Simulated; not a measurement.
A series of calculations on SiN₂H₉OF

Part 1: Relaxation

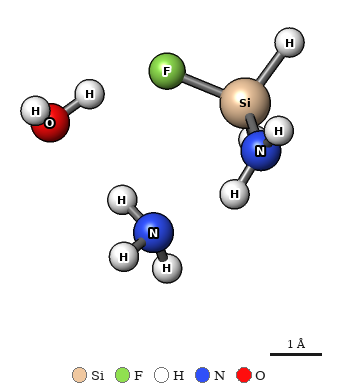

This is the input geometry for a relaxation of SiN2H9OF. A ball-and-stick model, seen at a tilt.

The run was meant to prepare an end point of a later path (reaction) calculation, from a guessed geometry; whether the relaxed structure still is that end point isn't judged here.

Method: UKS BHLYP-D4/def2-SVP.

Input file:
```yaml
crystal:
  periodic: [false, false, false]
  atoms:
    - { symbol: Si, position_ang: [0.49461, 0.222379, 1.5587] }
    - { symbol: F, position_ang: [0.681146, -1.220748, 0.754773] }
    - { symbol: H, position_ang: [1.105474, -0.024647, 2.882778] }
    - { symbol: H, position_ang: [-0.963413, 0.382428, 1.668916] }
    - { symbol: "N", position_ang: [1.286296, 1.536824, 0.854125] }
    - { symbol: H, position_ang: [-0.91233, -0.197858, -1.201613] }
    - { symbol: "N", position_ang: [-0.759791, 0.808141, -1.240917] }
    - { symbol: H, position_ang: [-0.874081, -2.395059, -0.220331] }
    - { symbol: O, position_ang: [-1.042668, -2.461381, -1.166632] }
    - { symbol: H, position_ang: [2.232165, 1.788129, 1.081231] }
    - { symbol: H, position_ang: [0.972582, 1.833177, -0.057203] }
    - { symbol: H, position_ang: [-1.680606, 1.231217, -1.222845] }
    - { symbol: H, position_ang: [-0.383752, 0.999353, -2.162218] }
    - { symbol: H, position_ang: [-0.155531, -2.502154, -1.528766] }
magnetization:
  spin_polarized: true
basis:
  gaussian: { orbitals: def2-SVP }
hamiltonian:
  xc: { name: BHLYP }
  dispersion: d4
relax:
  f_tol: 0.03
  max_steps: 50
```

Launched with:
```bash
dft run input.yaml --threads 4 --pin off --max-ram 5120MiB --backend cpu --events-out ev --progress --plain --runs-dir out
```

Q: What does the optimiser find from here?

A: The energy falls by 14.6 kJ/mol in 15 accepted moves (16 points after the start). Largest force component: 0.59 eV/Å at the start, 0.012 eV/Å at the end. The line search rejected the trial step at point 9 of the run, counted from 0. The largest moves after the best rigid fit, 0.83 Å, are those of F2 and H10. Largest moves by element: H 0.83 Å, F 0.83 Å, O 0.65 Å, N 0.53 Å, Si 0.38 Å. Some distances before and after: N5–H11 1.008 → 1.023 Å, Si1–F2 1.662 → 1.649 Å, Si1–N5 1.688 → 1.682 Å, Si1–H3 1.479 → 1.474 Å. Among the angles between lasting bonds that change: H4–Si1–N5 114.3° → 110.8°, H3–Si1–N5 108.1° → 110.9°, H3–Si1–H4 111.1° → 113.4°. The run took 54 s on 4 threads of Arm Neoverse V1, with other jobs on the host, peak memory 0.39 GiB.

The structure at the end:

```xyz
14

Si    0.4723    0.0769    1.9068
F     0.3889   -1.5121    1.4740
H     1.3526    0.0899    3.0886
H    -0.9258    0.4233    2.2148
N     1.0817    1.0701    0.6939
H    -0.8857   -0.0070   -1.5385
N    -0.8231    1.0085   -1.5828
H    -0.4142   -1.9718   -0.1362
O    -0.6415   -1.9615   -1.0703
H     2.0689    1.1799    0.5385
H     0.5131    1.2560   -0.1364
H    -1.7524    1.3723   -1.4174
H    -0.5852    1.2538   -2.5349
H     0.1506   -2.2786   -1.5002
```

The end point in the same view:

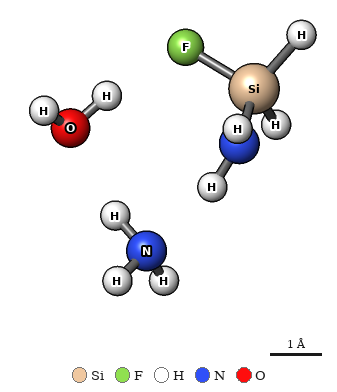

Part 2: Relaxation

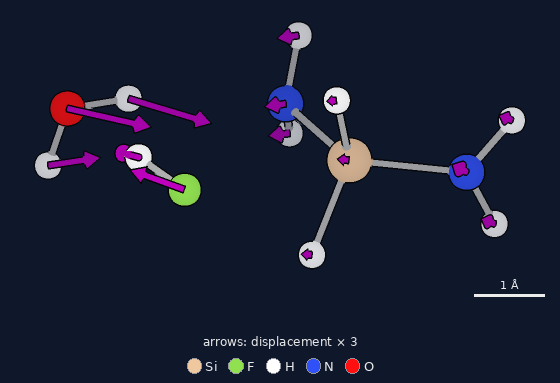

A relaxation of SiN$_{2}$H$_{9}$OF. The starting structure is drawn; purple arrows show the displacements, magnified 3 times. The two geometries are superimposed by the best rigid fit.

A ball-and-stick model, seen from a free direction.

The run was meant to prepare an end point of a later path (reaction) calculation, from a guessed geometry; whether the relaxed structure still is that end point isn't judged here.

Theory: UKS BHLYP-D4/def2-SVP. Set-up: collinear spin; force threshold 0.03 eV/Å; at most 50 steps.

Question: Describe the change and its energy.

Answer: The energy falls by 37.9 kJ/mol in 7 geometry steps. The largest force component goes from 1.1 to 0.026 eV/Å. The atom that moves furthest after the best rigid fit is the O atom (0.45 Å). Largest moves by element: O 0.45 Å, H 0.44 Å, F 0.29 Å, N 0.12 Å, Si 0.06 Å. Near-neighbour distances that change, for instance: F–H 0.906 → 0.943 Å, N–Si 1.793 → 1.772 Å, H–O 0.965 → 0.979 Å, N–Si 1.720 → 1.716 Å. The run took 27 s on 4 threads of Arm Neoverse V1 (shared host), peak memory 0.38 GiB.

Part 3: Path

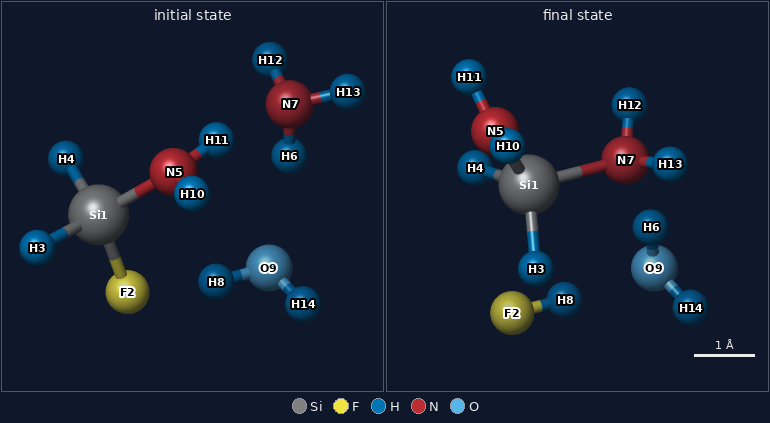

The two relaxed end points of a path for SiN$_{2}$H$_{9}$OF. The picture is a ball-and-stick view, seen at a tilt.

Computed with UKS BHLYP-D4/def2-SVP.

Set-up: 5 movable images; climbing image; force threshold 0.05 eV/Å; iteration limit 60.

Start:
```xyz
14

Si    0.4717    0.0774    1.9069
F     0.4006   -1.5115    1.4715
H     1.3517    0.0953    3.0888
H    -0.9292    0.4123    2.2155
N     1.0734    1.0773    0.6957
H    -0.8856   -0.0113   -1.5385
N    -0.8309    1.0047   -1.5811
H    -0.3988   -1.9747   -0.1396
O    -0.6262   -1.9646   -1.0736
H     2.0597    1.1950    0.5406
H     0.5033    1.2602   -0.1342
H    -1.7630    1.3610   -1.4151
H    -0.5949    1.2535   -2.5328
H     0.1683   -2.2748   -1.5040
```

End:
```xyz
14

Si    0.3833    0.6511    0.6758
F    -0.4127   -2.3365    1.2104
H     1.5051   -0.3018    0.6838
H    -0.7517    0.3695    1.5657
N     1.0295    2.1780    1.1176
H    -0.8521   -1.1941   -1.2324
N    -0.3000    0.5246   -0.9541
H    -0.7388   -2.3822    0.3272
O    -1.0797   -2.1465   -1.2144
H     1.9732    2.4589    0.9169
H     0.4718    2.9381    1.4658
H    -1.1454    1.0610   -1.0999
H     0.3393    0.7555   -1.7036
H    -0.4217   -2.5757   -1.7588
```

### Predict the minimum-energy path and its barrier.

Forward barrier 133.7 kJ/mol, backward barrier 52.6 kJ/mol, with image 5 at the top; the reaction energy is +81.1 kJ/mol. Breaking: H6–N7 (1.02 → 1.32 at the top → 1.83 Å), H8–O9 (0.96 → 1.15 at the top → 1.60 Å), Si1–F2 (1.65 → 2.09 at the top → 3.14 Å). Forming: F2–H8 (1.86 → 1.18 at the top → 0.94 Å), H6–O9 (2.02 → 1.17 at the top → 0.98 Å), Si1–N7 (3.84 → 1.84 at the top → 1.77 Å). The band converged in 31 iterations. The largest component of the band force went from 10 to 0.032 eV/Å. The climbing image converged on the top of the path. Its vibrational analysis gives one imaginary mode (1281i cm⁻¹), as a transition state must have.

Energies of the converged images:

```
image  path (Å)  E (kJ/mol)
    0      0.00         0.0
    1      1.45         4.9
    2      2.91        16.7
    3      4.36        61.7
    4      5.81        65.1
    5      7.26       133.7
    6      9.75        81.1
```

The geometry at the top of the path:

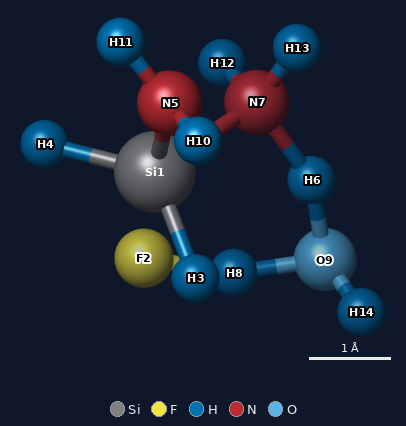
